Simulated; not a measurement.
**Stack of 1T-PtSe2 under 1T-ZnBr2, upper layer turned by 180° in a perpendicular field**

Wanted: the out-of-plane response of the stack of 1T-PtSe2 under 1T-ZnBr2, upper layer turned by 180°. A positive field points along +c.

Main program and level: unnamed code; plane-wave DFT, PBE-D3(BJ), built-in PAW.

**1. The starting structure**

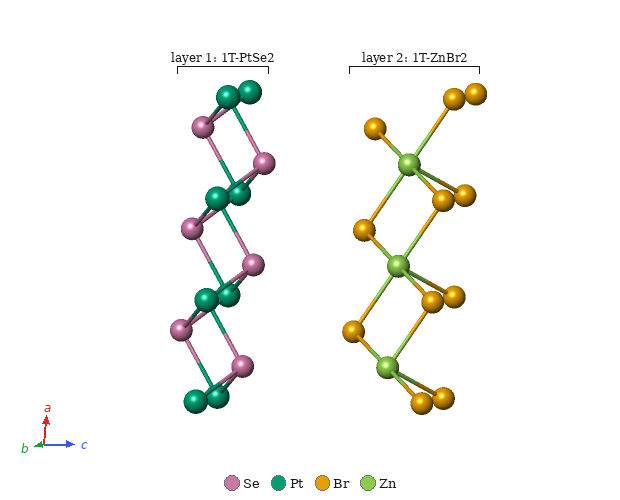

Start, viewed from the side, with the c axis across the page; selenium pink, platinum teal, bromine orange, zinc green. 3×1×1 cells are drawn. Bonds to atoms that aren't drawn are left out. Some periodic images of atoms are drawn too.

The cell holds 6 atoms: 2 Se, 1 Pt, 2 Br and 1 Zn. Its edges and angles: a = 3.532 Å, b = 3.532 Å, c = 47.444 Å, α = 90.0°, β = 90.0°, γ = 120.0°. Regions: layer 1: 1T-PtSe2, 3 atoms (2 Se and 1 Pt); layer 2: 1T-ZnBr2, 3 atoms (2 Br and 1 Zn). Vacuum lies along c.

**2. Relaxing the slab**

The starting cell is a guess, so the in-plane lattice and the atoms are relaxed first, with the slab cut off from its images along the normal.

Contents of input.yaml:

```yaml
crystal:
  lattice:
    - [3.532297, 0.0, 0.0]
    - [-1.7661485, 3.0590589357, 0.0]
    - [0.0, 0.0, 47.4443505643]
  atoms:
    - { symbol: Se, position: [0.6666666667, 0.3333333333, 0.4131155715] }
    - { symbol: Pt, position: [0.0, 0.0, 0.4370142841] }
    - { symbol: Se, position: [0.3333333333, 0.6666666667, 0.4609129967] }
    - { symbol: Br, position: [0.6666666667, 0.3333333333, 0.5273065707] }
    - { symbol: Zn, position: [0.3333333333, 0.6666666667, 0.5570954996] }
    - { symbol: Br, position: [0.0, 0.0, 0.5868844285] }
  periodic: [true, true, false]
kpoints:
  mp_grid: { grid: [12, 12, 1] }
hamiltonian:
  xc: pbe
  dispersion: d3bj
scf:
  occupations: { method: fermi_dirac, width: 0.05 }
  convergence: { dr2_threshold: 1.0e-09 }
relax:
  f_tol: 0.004
  max_steps: 90
  cell: {}
output:
  write_potential: true
  write_density: true
  volumetric_format: npy
```

Started as:

```sh
dft run input.yaml --threads 4 --pin off --max-ram 6144MiB --backend cpu --events-out ev --progress --plain --runs-dir out
```

Numbers of over 12 decimals in the logs are rounded to 6 here.

What it wrote:

```text
Warning: relax.cell: scf.convergence.dr2_threshold = 1e-9 eV is looser than the 1.80257952191e-10 eV advised for a relaxation that steers and ends on the stress (1e-10 eV for each atom of the cell: 6, times the square of relax.cell.stress_2d_tol = 0.05 N/m over 18.2 Å (the atoms' height at the walk's start and 5 Å past either face), 2.741e-2 GPa, over a crystal's default 0.05). What an SCF threshold leaves in a stress goes as its square root, and in the free energy as the threshold itself, and one threshold admits the most on a small cell: [figures from the program's tests cut] Set scf.convergence.dr2_threshold to 1.80257952191e-10 eV or tighter. [rest of the remark cut]
Engine: dft, x86_64-unknown-linux-gnu
Pseudopotentials: kind: paw
Pseudopotential: Se, paw, valence charge 16, recommended cutoff 420 eV (normal), Se.paw
Pseudopotential: Pt, paw, valence charge 18, recommended cutoff 420 eV (normal), Pt.paw
Pseudopotential: Br, paw, valence charge 7, recommended cutoff 420 eV (normal), Br.paw
Pseudopotential: Zn, paw, valence charge 12, recommended cutoff 420 eV (normal), Zn.paw
Functional definition: PBE
  parameter kappa = 0.804
  parameter beta = 0.066725
  exchange = pbe_x(kappa = kappa, mu = beta*pi^2/3)
  correlation = pbe_c(beta = beta)
Crystal: 6 atoms, lattice volume = 512.660 Å³
Basis set: ecut = 420 eV, 9945 PW (Γ), exchange–correlation on 48×48×640 points (8 copies of the dense FFT grid, shifted against one another)
Bands: 46, of which v1, the nominal top of the filled ones, is band 38 counted from 1 (37 counted from 0)
Symmetry: 6 space group operations
Space group: P3m1 (ITA 156), of the structure as read, at distance tolerance 8.0e-5 Å
k-points: 19 of 144 (time reversal used)
Non-local potential: Se, projectors of the file, l = 0: 2, l = 1: 2, l = 2: 3, l = 3: 1
Non-local potential: Pt, projectors of the file, l = 0: 3, l = 1: 2, l = 2: 2, l = 3: 1
Non-local potential: Br, projectors of the file, l = 0: 2, l = 1: 2, l = 2: 2
Non-local potential: Zn, projectors of the file, l = 0: 2, l = 1: 2, l = 2: 3, l = 3: 1
PAW form: soft (Blöchl's): semilocal exchange-correlation on the pseudo side does not see the compensation charge
PAW one-centre angular grid: Se, 590 points (default); XC on 64 Gauss nodes
PAW one-centre angular grid: Pt, 590 points (default); XC on 64 Gauss nodes
PAW one-centre angular grid: Br, 110 points (default); XC on 64 Gauss nodes
PAW one-centre angular grid: Zn, 590 points (default); XC on 64 Gauss nodes
Initial density: superposition of atomic densities (neutral atoms: chi_scale 0, normalization atom), corrected by the library's trained network
Initial wavefunctions: pseudopotential atomic-orbital guess
Functional: x = pbe(κ = 0.804, μ = 0.219515), c = pbe(β = 0.066725)
SCF iter   1: F=—  HF=-32350.104870 eV  |F-HF|=—  |Δ(HF+E_count)|=         —  Δρ=1.45e-3  dr2=5.31e-2  ethr=1.77e-3  ⟨swp⟩=18.4  Hψ=6611  notcnv=0  defer=17
preconditioner: auto → Resta (q_TF=auto, 1.985 Å⁻¹)  ε∞=2.0  [insulator: Δε(μ)=1.521 eV  Ē_g=11.251 eV  σ=0.050 eV  W_gap=1.00  n_scr=28 (ndim 8)  ℏωp=11.4 eV  f_vac=0.749  D(μ)=0.00/eV (n_scr^D=0)  ε∞_Penn≈2.0  vacuum switching on, ρ_ref=9.2e-3 e/Å³]
SCF iter   2: F=—  HF=-32350.100782 eV  |F-HF|=—  |Δ(HF+E_count)|=   4.09e-3  Δρ=1.10e-3  dr2=3.09e-2  ethr=6.98e-5  ⟨swp⟩=4.5  Hψ=2443  notcnv=0  defer=39
SCF iter   3: F=—  HF=-32350.098555 eV  |F-HF|=—  |Δ(HF+E_count)|=   2.23e-3  Δρ=6.36e-4  dr2=1.71e-2  ethr=4.06e-5  ⟨swp⟩=3.3  Hψ=1582  notcnv=0  defer=39
SCF iter   4: F=—  HF=-32350.096645 eV  |F-HF|=—  |Δ(HF+E_count)|=   1.91e-3  Δρ=2.83e-4  dr2=1.64e-3  ethr=2.26e-5  ⟨swp⟩=2.5  Hψ=1252  notcnv=0  defer=39
SCF iter   5: F=—  HF=-32350.096543 eV  |F-HF|=—  |Δ(HF+E_count)|=   1.02e-4  Δρ=1.18e-4  dr2=7.58e-5  ethr=2.16e-6  ⟨swp⟩=3.1  Hψ=1737  notcnv=0  defer=39
SCF iter   6: F=—  HF=-32350.096592 eV  |F-HF|=—  |Δ(HF+E_count)|=   4.96e-5  Δρ=5.04e-5  dr2=1.66e-5  ethr=9.97e-8  ⟨swp⟩=3.2  Hψ=1867  notcnv=0  defer=39
SCF iter   7: F=—  HF=-32350.096594 eV  |F-HF|=—  |Δ(HF+E_count)|=   1.62e-6  Δρ=2.59e-5  dr2=4.02e-6  ethr=2.18e-8  ⟨swp⟩=3.1  Hψ=1739  notcnv=0  defer=39
SCF iter   8: F=—  HF=-32350.096692 eV  |F-HF|=—  |Δ(HF+E_count)|=   9.77e-5  Δρ=8.03e-6  dr2=3.14e-7  ethr=5.29e-9  ⟨swp⟩=2.8  Hψ=1547  notcnv=0  defer=40
SCF iter   9: F=—  HF=-32350.096692 eV  |F-HF|=—  |Δ(HF+E_count)|=   6.13e-8  Δρ=2.69e-6  dr2=3.34e-8  ethr=4.13e-10  ⟨swp⟩=3.4  Hψ=1976  notcnv=0  defer=40
SCF iter  10: F=—  HF=-32350.096692 eV  |F-HF|=—  |Δ(HF+E_count)|=   4.62e-8  Δρ=9.89e-7  dr2=3.87e-9  ethr=4.39e-11  ⟨swp⟩=3.2  Hψ=1685  notcnv=0  defer=41
SCF iter  11: F=—  HF=-32350.096692 eV  |F-HF|=—  |Δ(HF+E_count)|=   1.12e-8  Δρ=5.42e-7  dr2=1.84e-9  ethr=1.32e-12  ⟨swp⟩=13.6  Hψ=7682  notcnv=0
SCF iter  12: F=-32350.096692 eV  HF=-32350.096692 eV  |F-HF|=1.46e-10  |Δ(HF+E_count)|=   2.33e-9  Δρ=1.34e-7  dr2=9.21e-11  ethr=1.32e-12  ⟨swp⟩=11.3  Hψ=6338  notcnv=0
SCF 1 converged in 12 iterations: F = -32350.096692 eV  dr2 = 9.21e-11
  greatest PAW one-centre occupation: 1.000 electrons in one spin orbital (limit 2), on the Pt atom at site 1 (counted from 0), in its partial waves of l = 0
relax step   1: F+E_penalty+E_count = -32350.09669172 eV  Δ(F+E_penalty+E_count) = +0.000e0 eV  max|allowed force component| = 4.870e0 eV/Å  Δτ_max = 0.0000 Å  P = +29.999 N/m  Ω = 512.660 Å³  fix = [c, alpha, beta]  reactions: c +0.000 N/m  (12 SCF iters, accepted)
Crystal: 6 atoms, lattice volume = 527.957 Å³
Basis set: ecut = 420 eV, 10137 PW (Γ), exchange–correlation on 48×48×640 points (8 copies of the dense FFT grid, shifted against one another)
Initial density: handed on by an earlier stage of this run
Initial wavefunctions: those handed on with the density
iter 1 solved again at ethr=1.47e-4 eV; its pass at ethr=3.10e-3 eV (dr2=1.12e-1 eV) is discarded
SCF iter   1: F=—  HF=-32351.656923 eV  |F-HF|=—  |Δ(HF+E_count)|=         —  Δρ=4.91e-3  dr2=1.12e-1  ethr=1.47e-4  ⟨swp⟩=4.6  Hψ=6159  notcnv=0
preconditioner: auto → Resta (q_TF=auto, 1.975 Å⁻¹)  ε∞=2.1  [insulator: Δε(μ)=1.420 eV  Ē_g=10.693 eV  σ=0.050 eV  W_gap=1.00  n_scr=28 (ndim 8)  ℏωp=11.2 eV  f_vac=0.744  D(μ)=0.00/eV (n_scr^D=0)  ε∞_Penn≈2.1  vacuum switching on, ρ_ref=8.3e-3 e/Å³]
SCF iter   2: F=—  HF=-32351.645042 eV  |F-HF|=—  |Δ(HF+E_count)|=   1.19e-2  Δρ=2.97e-3  dr2=6.07e-2  ethr=1.47e-4  ⟨swp⟩=4.3  Hψ=1866  notcnv=0  defer=7
SCF iter   3: F=—  HF=-32351.644320 eV  |F-HF|=—  |Δ(HF+E_count)|=   7.21e-4  Δρ=1.79e-3  dr2=7.44e-2  ethr=7.99e-5  ⟨swp⟩=3.5  Hψ=1737  notcnv=0  defer=33
[...]
Basis set: ecut = 420 eV, 11199 PW (Γ), exchange–correlation on 50×50×640 points (8 copies of the dense FFT grid, shifted against one another)
Initial wavefunctions: pseudopotential atomic-orbital guess (no wavefunctions were taken with the density)
iter 1 solved again at ethr=5.59e-6 eV; its pass at ethr=3.10e-3 eV (dr2=4.25e-3 eV) is discarded
SCF iter   1: F=—  HF=-32351.900715 eV  |F-HF|=—  |Δ(HF+E_count)|=         —  Δρ=4.53e-4  dr2=3.97e-5  ethr=5.59e-6  ⟨swp⟩=4.7  Hψ=8905  notcnv=0
eigensolver tolerance schedule: the retry pair's looser diagonalisation over-reported the residual by 106.05 of it (diagonalisation noise at 0.24 of the residual, at the tolerance the schedule requests for it); recorded, not acted on — ethr = c·dr2/N_el stays at c = 1.0e-1
preconditioner: auto → Resta (q_TF=auto, 1.950 Å⁻¹)  ε∞=2.1  [insulator: Δε(μ)=1.454 eV  Ē_g=10.275 eV  σ=0.050 eV  W_gap=1.00  n_scr=34 (ndim 8)  ℏωp=10.8 eV  f_vac=0.741  D(μ)=0.00/eV (n_scr^D=0)  ε∞_Penn≈2.1  vacuum switching on, ρ_ref=7.7e-3 e/Å³]
SCF iter   2: F=—  HF=-32351.917527 eV  |F-HF|=—  |Δ(HF+E_count)|=   1.68e-2  Δρ=2.35e-4  dr2=4.21e-5  ethr=5.22e-8  ⟨swp⟩=4.0  Hψ=2575  notcnv=0  defer=3
SCF iter   3: F=—  HF=-32351.923365 eV  |F-HF|=—  |Δ(HF+E_count)|=   5.84e-3  Δρ=1.14e-4  dr2=1.58e-4  ethr=5.22e-8  ⟨swp⟩=2.8  Hψ=1481  notcnv=0  defer=3  recentre
SCF iter   4: F=—  HF=-32351.924817 eV  |F-HF|=—  |Δ(HF+E_count)|=   1.45e-3  Δρ=4.89e-5  dr2=1.75e-5  ethr=5.22e-8  ⟨swp⟩=3.0  Hψ=1392  notcnv=0  defer=4
SCF iter   5: F=—  HF=-32351.925308 eV  |F-HF|=—  |Δ(HF+E_count)|=   4.92e-4  Δρ=1.25e-5  dr2=4.15e-7  ethr=2.31e-8  ⟨swp⟩=2.1  Hψ=1282  notcnv=0  defer=7
SCF iter   6: F=—  HF=-32351.925447 eV  |F-HF|=—  |Δ(HF+E_count)|=   1.39e-4  Δρ=4.04e-6  dr2=1.04e-7  ethr=5.46e-10  ⟨swp⟩=3.0  Hψ=1641  notcnv=0  defer=9
SCF iter   7: F=—  HF=-32351.925451 eV  |F-HF|=—  |Δ(HF+E_count)|=   3.59e-6  Δρ=2.15e-6  dr2=2.57e-8  ethr=1.37e-10  ⟨swp⟩=2.9  Hψ=1588  notcnv=0  defer=10
SCF iter   8: F=—  HF=-32351.925453 eV  |F-HF|=—  |Δ(HF+E_count)|=   2.36e-6  Δρ=8.34e-7  dr2=2.77e-9  ethr=3.38e-11  ⟨swp⟩=2.8  Hψ=1381  notcnv=0  defer=11
iter 9 met the thresholds in force, and the SCF goes on: an eigenvalue changes by 3.20 meV, over its tolerance of 1.13 meV (output.eigenvalues, Limitations)
SCF iter   9: F=-32351.925454 eV  HF=-32351.925454 eV  |F-HF|=2.95e-9  |Δ(HF+E_count)|=   9.01e-7  Δρ=1.90e-7  dr2=4.41e-10  ethr=1.32e-12  ⟨swp⟩=22.7  Hψ=7960  notcnv=0
iter 10 met the thresholds in force, and the SCF goes on: an eigenvalue changes by 3.46 meV, over its tolerance of 1.06 meV (output.eigenvalues, Limitations)
SCF iter  10: F=-32351.925454 eV  HF=-32351.925454 eV  |F-HF|=5.12e-9  |Δ(HF+E_count)|=   2.71e-9  Δρ=9.03e-8  dr2=8.41e-11  ethr=1.00e-12  ⟨swp⟩=8.4  Hψ=5777  notcnv=0
Mixer restart at iter 10: flushing history
SCF iter  11: F=-32351.925454 eV  HF=-32351.925454 eV  |F-HF|=3.98e-9  |Δ(HF+E_count)|=   5.66e-9  Δρ=2.66e-7  dr2=4.48e-9  ethr=1.00e-12  ⟨swp⟩=2.0  Hψ=1232  notcnv=0  κ⁻¹=1.0e0(r=1)
SCF iter  12: F=-32351.925454 eV  HF=-32351.925454 eV  |F-HF|=3.06e-10  |Δ(HF+E_count)|=  4.44e-10  Δρ=8.31e-8  dr2=3.62e-10  ethr=1.00e-12  ⟨swp⟩=9.7  Hψ=5608  notcnv=0
SCF 9 converged in 12 iterations: F = -32351.925454 eV  dr2 = 3.62e-10
relax step   9: F+E_penalty+E_count = -32351.92545417 eV  Δ(F+E_penalty+E_count) = -3.550e-3 eV  max|allowed force component| = 1.446e-3 eV/Å  Δτ_max = 0.0000 Å  P = -0.009 N/m  Ω = 570.493 Å³  fix = [c, alpha, beta]  reactions: c -0.000 N/m  stress off target by 9.35e-3 N/m on what of the cell is left free  SCF on the basis re-selected at this cell (its energy is not comparable with the rows above)  (12 SCF iters)
basis re-selected at this cell: Δ(F+E_penalty+E_count) = -3.550e-3 eV, ΔP = -0.009 N/m vs the last step (what re-selecting the basis moved, of the pressure what is left beyond the Pulay correction that the steps carried, after the strain that the cell walked since its last selection, with what the two solves' SCF thresholds leave and, on support functions, any second-order correction that the steps lacked; it is no measure of the basis error at this ecutwfc). The dense FFT grid was sized anew with the basis: this SCF ran on 25×25×320 points, the steps before it on 24×24×320, so part of this shift can come from that change (see relax.cell in the input reference). [rest of the remark cut]
WARN: The output density's exchange-correlation potential varies sharply where the density is thin. Do not read a vacuum level from v_tot or v_xc, or from such a field of the output density. On a cell that repeats whose density bears no net charge and no dipole along the vacuum's axis use v_es (v_loc + v_h of the components); under efield.dipole_correction with no amplitude use v_es + v_field, which holds any externa [...]
SCF converged after 12 iterations
an eigenvalue changed by more than its tolerance at an iteration that met the thresholds in force, so the SCF went on 2 times, its first undamped step at iteration 10: the last check found none over its tolerance
Free energy (F): -32351.925454 eV
Harris-Foulkes:  -32351.925454 eV  (|F-HF|=3.06e-10)
Internal energy: -32351.925454 eV  (E = F + TS)
E sigma→0 (E₀):  -32351.925454 eV
Entropy (-TS):   -0.000000 eV (-0.000 meV/atom)
Fermi energy:    -4.828789 eV
--- Per-component energies (eV) ---
  E_band       = -2155.923795
  E_kinetic    = 1270.736768
  E_local      = -377349.299153  (includes V_loc(G=0)·N_el)
  E_nonlocal   = -231.614094
  E_hartree    = 187595.473809
  E_xc         = -1134.354244
  E_vxc        = -755.792179  (∫ρ·V_xc dr)
  E_paw        = -19603.531298  (= ΣΔE_a)
  E_vpaw       = -280.900668  (= ΣTr[D̂ρ^β])
  E_aug_tail   = -0.001368  (compensation charges beyond the density's cutoff)
  E_ewald      = 177102.453776
  E_disp       = -1.789649  (pairwise vdW)
  E_smearing   = -0.000000  (= −TS)
  E_closure    = -0.000000  (closes the sum)
  Σ components = -32351.925454   (vs F -32351.925454, Δ=0.00e0)
--- Forces (eV/Å), atoms counted from 1 ---
  atom   1  Se     0.00000000     0.00000000     0.00080194
  atom   2  Pt     0.00000000     0.00000000    -0.00134210
  atom   3  Se     0.00000000    -0.00000000     0.00054986
  atom   4  Br     0.00000000     0.00000000     0.00144548
  atom   5  Zn    -0.00000000    -0.00000000    -0.00005164
  atom   6  Br     0.00000000    -0.00000000    -0.00140408
  max |Σ_I F_I| component: 5.31e-7 eV/Å
--- 2D stress c σ (N/m, compression-positive) ---
       -0.009352       0.000000      -0.000000
        0.000000      -0.009352       0.000000
       -0.000000       0.000000      -0.000000
  P = ½ c Tr σ = -0.0094 N/m
--- Band table (eV; the first three rows and the last of 19) ---
  k-point 0: bands = [... 34 lower, -6.7934, -6.0599, -5.6150, -5.6150, -3.2655, -2.6327, -2.6327, -1.5004, ... 4 higher]
  k-point 1: bands = [... 34 lower, -7.0463, -5.9408, -5.6189, -5.6114, -3.1673, -2.9688, -2.7456, -1.1555, ... 4 higher]
  k-point 2: bands = [... 34 lower, -7.1005, -5.8102, -5.6829, -5.6221, -3.9351, -2.9493, -2.6229, -0.7077, ... 4 higher]
  k-point 18: bands = [... 34 lower, -7.8024, -7.6576, -6.5746, -6.5552, -3.8560, -3.7506, -2.7264, 0.0556, ... 4 higher]
  the weakly bound empty levels are not read free of the cell's end (no_gap_told)
--- Relaxed structure (8 steps of the walk, 8 accepted, 1 SCFs on fresh bases) ---
  F+E_penalty+E_count = -32351.92545417 eV   max|allowed force component| = 1.446e-3 eV/Å   (the final SCF, on the basis selected at the relaxed cell)
  cell:  # Å, volume = 570.4933 Å³
    - [3.726213, 0.0, 0]
    - [-1.863107, 3.226995, 0]
    - [0, 0, 47.4443505643]
  atoms:
    - { symbol: Se, position: [0.666667, 0.333333, 0.407358] }
    - { symbol: Pt, position: [-1.902455919100933e-18, 0, 0.435101] }
    - { symbol: Se, position: [0.333333, 0.666667, 0.462595] }
    - { symbol: Br, position: [0.666667, 0.333333, 0.527586] }
    - { symbol: Zn, position: [0.333333, 0.666667, 0.559051] }
    - { symbol: Br, position: [3.7322426750424564e-18, 0, 0.590639] }
```

Run time: 4.5 min. Hardware: 4 threads of Intel Xeon at 2.50GHz (Skylake/Cascade Lake), shared host; peak memory 1.2 GiB; 16 min of CPU time.

The steps of the relaxation:

```
step  energy less that of the first step (eV)  largest force component (eV/Å)  volume (Å³)
   1                                   0.0000                          4.8698       512.66
   2                                  -1.5428                          0.8864       527.96
   3                                  -1.7943                          0.3440       559.13
   4                                  -1.8225                          0.0857       572.03
   5                                  -1.8241                          0.0389       571.58
   6                                  -1.8251                          0.0090       570.56
   7                                  -1.8252                          0.0049       570.44
   8                                  -1.8252                          0.0013       570.49
  9*                                  -1.8288                          0.0014       570.49
```

Relaxation steps marked * repeat the geometry before them on a plane-wave basis chosen anew for their cell, so energy and pressure can jump there.

Forces are held to the 6 operations that the run works with; a distortion that breaks them can't arise in this run.

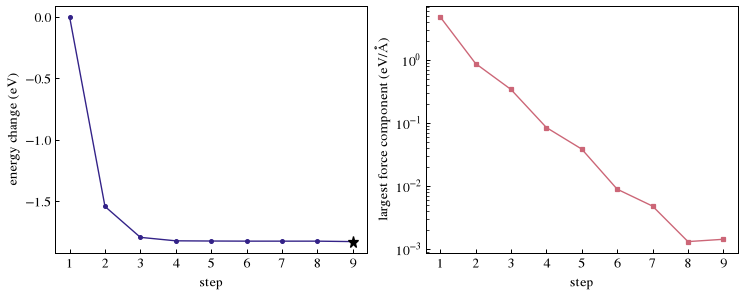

Energy and largest force along the relaxation. Stars mark steps on a basis chosen anew.

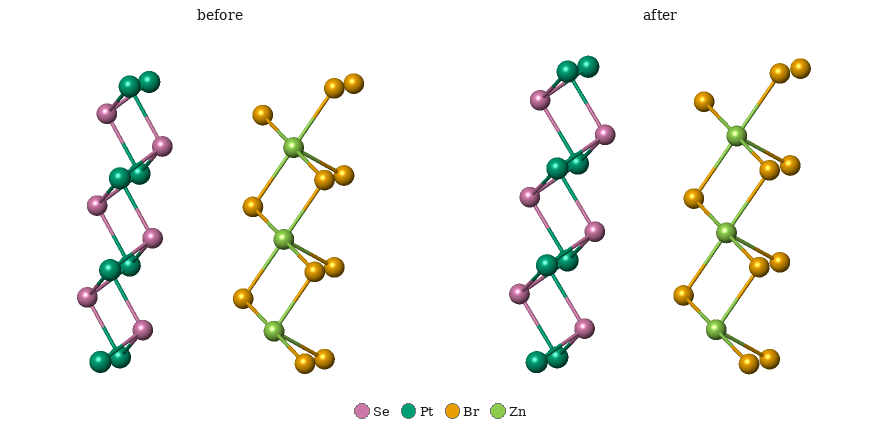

Before and after, at one scale. Bonds to atoms that aren't drawn are left out.

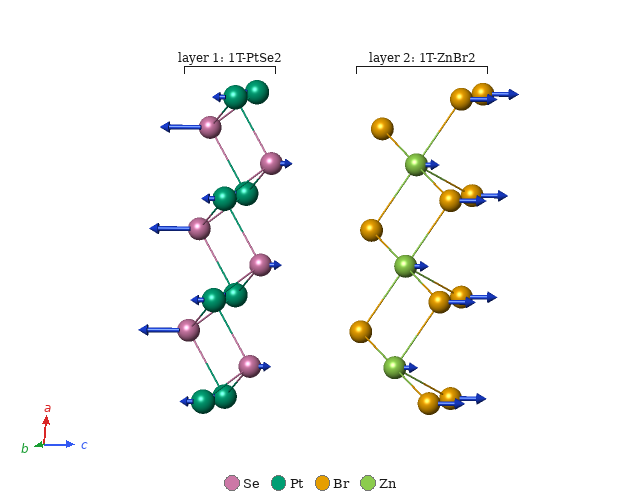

Displacements in the relaxation, exaggerated, measured against the changing cell; the longest in the cell stands for 0.27 Å. Bonds to atoms that aren't drawn are left out. 3×1×1 cells are drawn. Some periodic images of atoms are drawn too.

```
cell as run  before  after  change
      a (Å)   3.532  3.726  +5.5 %
      b (Å)   3.532  3.726  +5.5 %
```

The atoms that moved most (Å, along periodic axes as changes of fractional coordinates times the final cell, across vacuum about the mean position):

```
atom     dx     dy      dz  length
 Se1  0.000  0.000  -0.273   0.273
 Br6  0.000  0.000   0.178   0.178
 Zn5  0.000  0.000   0.093   0.093
 Pt2  0.000  0.000  -0.091   0.091
 Se3  0.000  0.000   0.080   0.080
 Br4  0.000  0.000   0.013   0.013
```

The relaxed structure:

```cif
data_structure
_symmetry_space_group_name_H-M 'P 1'
_symmetry_Int_Tables_number 1
_cell_length_a 3.7262
_cell_length_b 3.7262
_cell_length_c 47.4444
_cell_angle_alpha 90.000
_cell_angle_beta 90.000
_cell_angle_gamma 120.000
_cell_volume 570.49
loop_
_atom_site_label
_atom_site_type_symbol
_atom_site_fract_x
_atom_site_fract_y
_atom_site_fract_z
_atom_site_occupancy
Se1 Se 0.66667 0.33333 0.40736 1
Pt2 Pt 0.00000 0.00000 0.43510 1
Se3 Se 0.33333 0.66667 0.46260 1
Br4 Br 0.66667 0.33333 0.52759 1
Zn5 Zn 0.33333 0.66667 0.55905 1
Br6 Br 0.00000 0.00000 0.59064 1
```

The lattice constant a goes from 3.532 to 3.726 Å.

(Part 1 of 2 ends here.)

[Logs are printed without paths, hosts, clocks, repeated set-up lines and the standing remarks that a program may print on its own settings, such as how far it seeks lower states.]

[Hosts, paths, dates, database ids (printed as entryN), source tags and the programs' standing remarks are cut or masked in the printed files.]

[Maps of the electrostatic potential energy from the program leave out the sawtooth potential of an applied field or a dipole correction, so their vacuum need not be flat; planar profiles and work functions include it.]
